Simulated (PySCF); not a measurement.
C$_{3}$H$_{8}$NSi (charge −1): spin–spin coupling calculation

C$_{3}$H$_{8}$NSi, charge −1, SMILES C=CCN[SiH2-], computed with CAM-B3LYP/Sadlej pVTZ indirect spin-spin coupling, non-relativistic, IEF-PCM water (PySCF 2.14.0).

The geometry comes from this level: GFN2-xTB. It belongs to a series of runs on one base structure; here: solvent water; CAM-B3LYP/Sadlej pVTZ; damp 0.2.

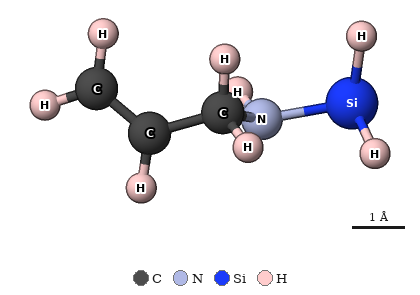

*The input geometry (ball-and-stick view, seen at a tilt).*

Bond lengths as drawn: C–C 1.34 to 1.48 Å, C–H 1.08 to 1.11 Å, C–N 1.46 Å, H–N 1.01 Å, H–Si 1.50 to 1.51 Å and N–Si 1.76 Å.

The input
```
{"job": {"kind": "j", "xc": "CAM-B3LYP", "basis": "Sadlej pVTZ", "solvent": "water", "scf": {"damp": 0.2}}, "charge": -1, "multiplicity": 1}
C     -2.176538     0.851438     0.129892
C     -1.398430    -0.227727    -0.044688
C      0.026311    -0.310825     0.353876
N      0.876165    -0.162380    -0.819755
Si     2.615346    -0.343025    -0.611049
H     -1.834637     1.703177     0.697701
H     -3.170876     0.923147    -0.286203
H     -1.763951    -1.055634    -0.642729
H      0.244044     0.451262     1.131350
H      0.258867    -1.296081     0.775317
H      0.630980     0.692277    -1.304101
H      2.699004    -1.707943     0.000881
H      2.989326     0.482800     0.601780
```

The first line tells a small driver script what to run in PySCF; the rest is the geometry in Å.

Launched with:
```bash
OMP_NUM_THREADS=1 python <driver script> task.json out
```

What the program printed
```
damping 0.20 in the first 6 cycles
final grid: 99520 points
cycle   1  E = -463.3163542244  dE =  3.274e-01  |g| = 4.294e-01  |ddm| = 2.347e+01
cycle   2  E = -463.3522752054  dE = -3.592e-02  |g| = 3.186e-01  |ddm| = 2.029e+00
cycle   3  E = -463.3606274518  dE = -8.352e-03  |g| = 2.621e-01  |ddm| = 1.279e+00
cycle   4  E = -463.3648044600  dE = -4.177e-03  |g| = 2.220e-01  |ddm| = 8.248e-01
cycle   5  E = -463.3678094896  dE = -3.005e-03  |g| = 1.902e-01  |ddm| = 7.103e-01
cycle   6  E = -463.3620428240  dE =  5.767e-03  |g| = 2.497e-01  |ddm| = 7.437e-01
cycle   7  E = -463.3528447709  dE =  9.198e-03  |g| = 3.300e-01  |ddm| = 1.021e+00
cycle   8  E = -463.3753455334  dE = -2.250e-02  |g| = 4.301e-03  |ddm| = 6.055e-01
cycle   9  E = -463.3753492274  dE = -3.694e-06  |g| = 2.517e-03  |ddm| = 2.777e-02
cycle  10  E = -463.3753508763  dE = -1.649e-06  |g| = 3.732e-04  |ddm| = 1.138e-02
cycle  11  E = -463.3753509952  dE = -1.189e-07  |g| = 1.774e-04  |ddm| = 3.170e-03
cycle  12  E = -463.3753510237  dE = -2.844e-08  |g| = 5.761e-05  |ddm| = 1.757e-03
cycle  13  E = -463.3753510290  dE = -5.355e-09  |g| = 1.620e-05  |ddm| = 8.326e-04
cycle  14  E = -463.3753510293  dE = -2.660e-10  |g| = 6.537e-06  |ddm| = 2.026e-04
converged SCF energy = -463.3753510293

Indirect spin-spin couplings (Hz)
  i      j    bonds     total        FC       PSO       DSO        SD
  0 C    1 C    1     67.377    77.142    -9.909     0.144         -
  0 C    2 C    2      1.398     1.702    -0.268    -0.036         -
  0 C    3 N    3     -1.669    -1.529    -0.106     0.014    -0.047
  0 C    4 Si   4      0.305     0.286    -0.123     0.040     0.102
  0 C    5 H    1    145.341   144.694     0.026     0.621         -
  0 C    6 H    1    149.370   148.739     0.054     0.576         -
  0 C    7 H    2      1.510     3.345    -1.323    -0.512         -
  0 C    8 H    3      5.947     6.194    -0.267     0.020         -
  0 C    9 H    3      7.492     7.729     0.210    -0.448         -
  0 C   10 H    4     -0.153    -0.236    -0.012     0.095         -
  0 C   11 H    5      0.167     0.230     0.137    -0.199         -
  1 C    2 C    1     43.106    44.109    -1.233     0.229         -
  1 C    3 N    2      0.090    -0.240     0.215    -0.015     0.129
  1 C    4 Si   3     -0.773    -0.597    -0.182     0.048    -0.042
  1 C    5 H    2     -1.974     0.109    -1.599    -0.484         -
  1 C    6 H    2     -1.268     0.711    -1.455    -0.523         -
  1 C    7 H    1    141.297   140.816    -0.387     0.868         -
  1 C    8 H    2     -1.303    -0.974    -0.222    -0.107         -
  1 C    9 H    2     -6.198    -6.020    -0.069    -0.109         -
  1 C   10 H    3      1.926     1.763     0.013     0.151         -
  1 C   11 H    4      0.355     0.395     0.103    -0.142         -
  1 C   12 H    4     -0.287    -0.232     0.124    -0.179         -
  2 C    3 N    1     -0.516     0.077     0.084    -0.101    -0.576
  2 C    4 Si   2     11.063    10.235     0.732     0.018     0.078
  2 C    5 H    3      6.769     6.850    -0.112     0.030         -
  2 C    6 H    3      9.940    10.161     0.233    -0.454         -
  2 C    7 H    2      3.334     3.562    -0.035    -0.193         -
  2 C    8 H    1    122.004   120.715     0.254     1.035         -
  2 C    9 H    1    123.229   121.950     0.259     1.020         -
  2 C   10 H    2     -2.187    -2.220     0.271    -0.238         -
  2 C   11 H    3      4.667     4.679    -0.079     0.066         -
  2 C   12 H    3      6.744     6.746    -0.073     0.071         -
  3 N    4 Si   1    -22.723   -21.165    -2.077     0.033     0.486
  3 N    5 H    4      1.226     1.187    -0.028     0.036     0.032
  3 N    6 H    4      1.212     1.257    -0.114     0.096    -0.027
  3 N    7 H    3     -1.169    -1.190     0.016    -0.006     0.011
  3 N    8 H    2      0.409     0.507    -0.181     0.055     0.028
  3 N    9 H    2     -0.731    -0.505    -0.217     0.002    -0.012
  3 N   10 H    1    -62.286   -58.950    -2.659    -0.439    -0.239
  3 N   11 H    2     -3.692    -3.665    -0.045     0.033    -0.014
  3 N   12 H    2     -0.807    -0.762    -0.100     0.077    -0.023
  4 Si   8 H    3     -1.699    -1.826    -0.022     0.051     0.098
  4 Si   9 H    3      0.110    -0.152     0.073     0.005     0.183
  4 Si  10 H    2     -4.747    -5.332     0.491     0.277    -0.183
  4 Si  11 H    1    -90.133   -90.482    -0.002    -0.234     0.585
  4 Si  12 H    1    -72.433   -72.817     0.089    -0.232     0.527
  5 H    6 H    2      0.047     0.846     2.667    -3.466         -
  5 H    7 H    3     12.505    13.978     1.778    -3.251         -
  5 H    9 H    4     -2.023    -1.663     1.031    -1.391         -
  5 H   10 H    5      0.342     0.122    -0.269     0.489         -
  5 H   11 H    6     -0.188     0.034     0.439    -0.661         -
  6 H    7 H    3      8.148     8.543     0.278    -0.673         -
  6 H    8 H    4     -0.734    -0.212     1.102    -1.624         -
  6 H    9 H    4     -1.361    -0.881     1.201    -1.681         -
  6 H   10 H    5      0.164     0.242     0.365    -0.442         -
  6 H   11 H    6     -0.174     0.064     0.550    -0.788         -
  6 H   12 H    6     -0.172     0.034     0.521    -0.727         -
  7 H    8 H    3      8.642     9.543     1.866    -2.768         -
  7 H    9 H    3      5.196     5.127     0.308    -0.239         -
  7 H   10 H    4     -0.232    -0.147     0.508    -0.593         -
  8 H    9 H    2    -10.730   -10.470     1.478    -1.738         -
  8 H   10 H    3      1.303     1.296     0.712    -0.706         -
  8 H   12 H    4      0.581     0.015    -0.728     1.294         -
  9 H   10 H    3     11.402    12.256     2.644    -3.497         -
  9 H   11 H    4      0.334    -0.406    -0.963     1.703         -
  9 H   12 H    4      0.547     0.564     0.065    -0.081         -
 10 H   11 H    3      7.982     9.387     1.507    -2.912         -
 10 H   12 H    3     -1.446    -0.953     0.560    -1.053         -
 11 H   12 H    2     -3.055    -2.439     0.323    -0.938         -
```

Summary

| quantity | value |
| --- | --- |
| outcome | converged |
| total energy | −463.375351 hartree |
| HOMO | −5.42 eV |
| LUMO | 0.55 eV |
| hardware | 1 CPU thread, shared host |
| wall time | 48 s |
| peak memory | 1.1 GiB |

Remarks

Settings chosen away from the usual ones: solvent water; CAM-B3LYP/Sadlej pVTZ; damp 0.2.

Hardware: one thread of Arm Neoverse V2. The machine was shared with other jobs.
